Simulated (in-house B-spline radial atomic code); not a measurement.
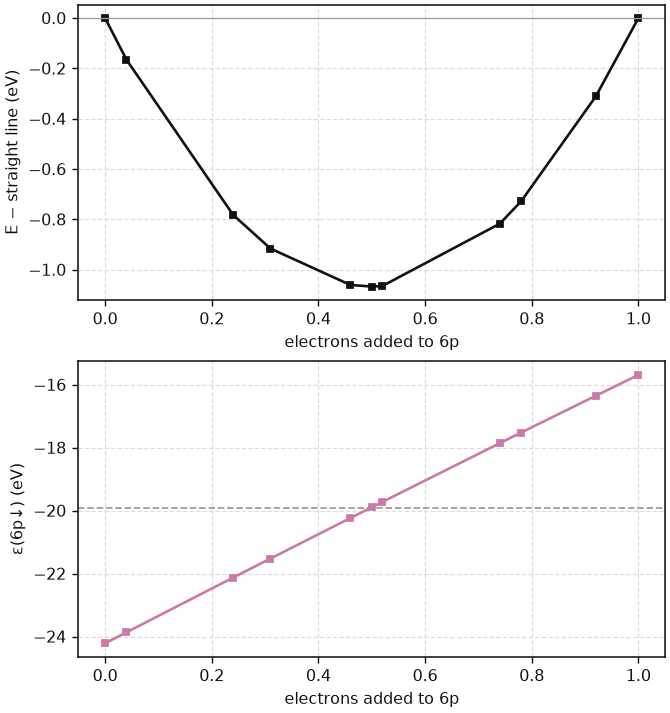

Computed with an in-house B-spline radial code: scalar-relativistic (spin-free one-electron X2C) PBEsol, spin-polarised, spherical fractional occupations, Fermi nucleus, basis-set limit. The occupation of the 6p shell is varied from Rn²⁺ ([Xe] 4f14 5d10 6s2 6p4 (high spin)) to Rn⁺ ([Xe] 4f14 5d10 6s2 6p5 (high spin)), with spherical fractional occupations. The plot shows the total energy less the straight line between the end points, and the eigenvalue of 6p↓ (the dashed line is minus the energy to take the whole electron out).

> Is the energy convex or concave in the occupation, and by how much?

The curve is convex (below the straight line), with the largest deviation among the points computed, −1.07 eV, at 0.5. The end points differ by 19.9 eV, the energy to take the electron out. The eigenvalue, which is the slope of the energy (Janak's theorem), moves from −24.2 eV at 0 to −15.7 eV at 1; for a straight line it would stay constant, and a parabola would sag by an eighth of this change, scaled to a whole electron, 1.07 eV. Convexity is the mark of the delocalisation error, which puts fractional charges too low; for p, d and f shells the spherical spreading of the fraction adds to it.

Cost: 11 timed runs behind this took 0.25 to 0.26 s of wall time each (median 0.26 s), on one thread (processor not recorded).
